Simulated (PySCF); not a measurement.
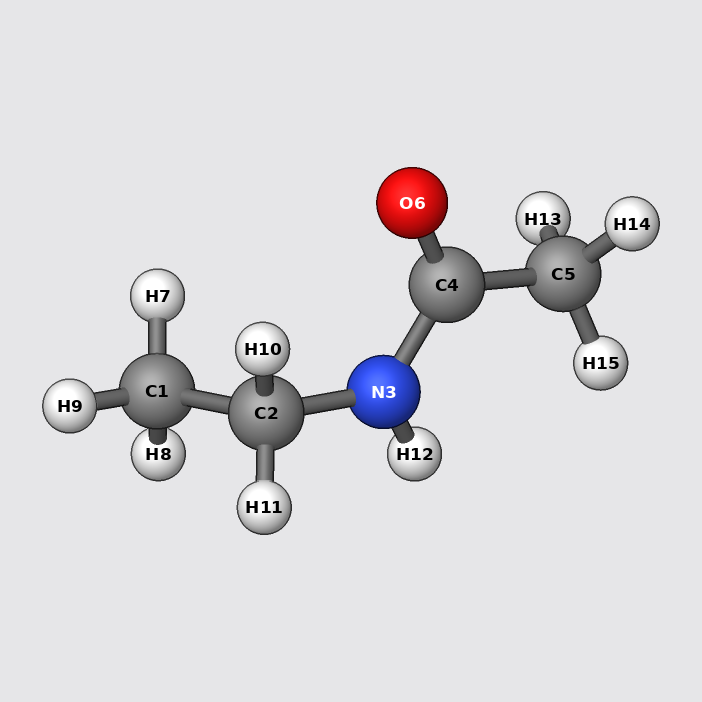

The geometry was computed by an optimisation with PBE0-D3(BJ)/def2-SVP. No frequency run is at hand to confirm it as a minimum. Method: GIAO PBE0/pcSseg-1 NMR shielding, non-relativistic, gas phase (PySCF 2.14.0). Principal shieldings σ11 ≤ σ22 ≤ σ33, span Ω = σ33 − σ11, skew κ = 3(σiso − σ22)/Ω.

Give the shielding tensors of the O atoms.

| atom | σ11 | σ22 | σ33 | σiso | Ω | κ |
| --- | --- | --- | --- | --- | --- | --- |
| O6 | −398.1 | −196.2 | 357.9 | −78.8 | 755.9 | 0.47 |

Shieldings and span in ppm.

Time and hardware: the PBE0/pcSseg-1 NMR shielding run behind this (15 atoms in its input) took 15 s on one thread (processor not recorded).
